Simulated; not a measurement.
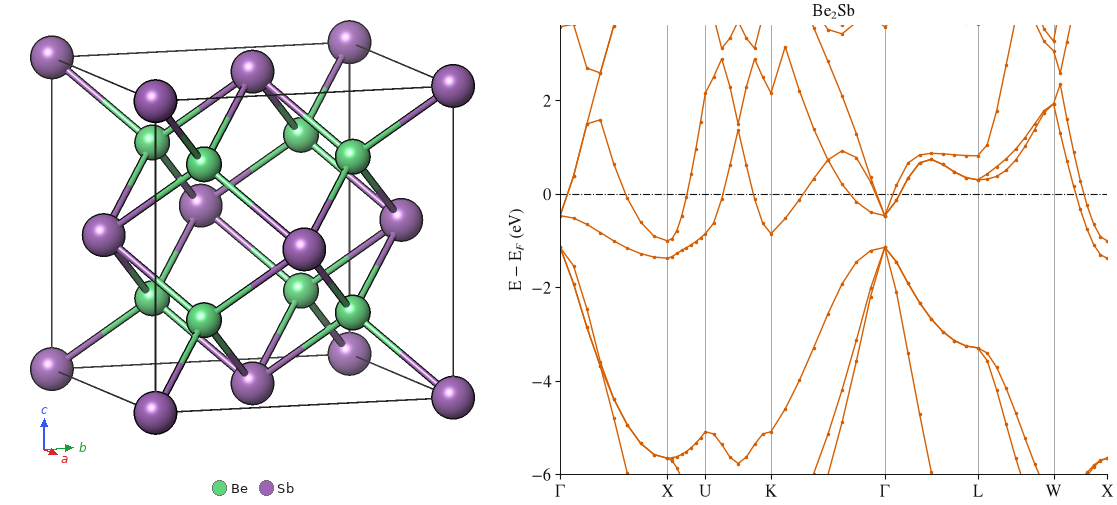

Band structure, beside the structure. Energies are counted from the Fermi level. The path runs straight from each named point to the next.

System: Be₂Sb, space group Fm-3m (No. 225), 3 atoms in the cell, a structure borrowed from another compound.

```
Be Sb
1.0
     0.00000    2.74481    2.74481
     2.74481    0.00000    2.74481
     2.74481    2.74481    0.00000
Be Sb
2 1
Direct
  0.25000 0.25000 0.25000
  0.75000 0.75000 0.75000
  0.00000 0.00000 0.00000
```

Computed with an electronic-structure code: DFT with PBE, PAW plane waves, no spin polarisation, 8×8×8 k mesh, 420 eV cutoff, Fermi-Dirac smearing of 0.01 eV.

> Is there a gap at the Fermi level?

A metal: 3 bands cross the Fermi level along this path.

The structure was built from a prototype or by substitution, so it need not be a known phase. The cell is at 23 GPa in this functional.

Time and hardware: the run behind this (3 atoms in its input) needed 22 s (wall time) on one thread (processor not recorded). The program was a development build.
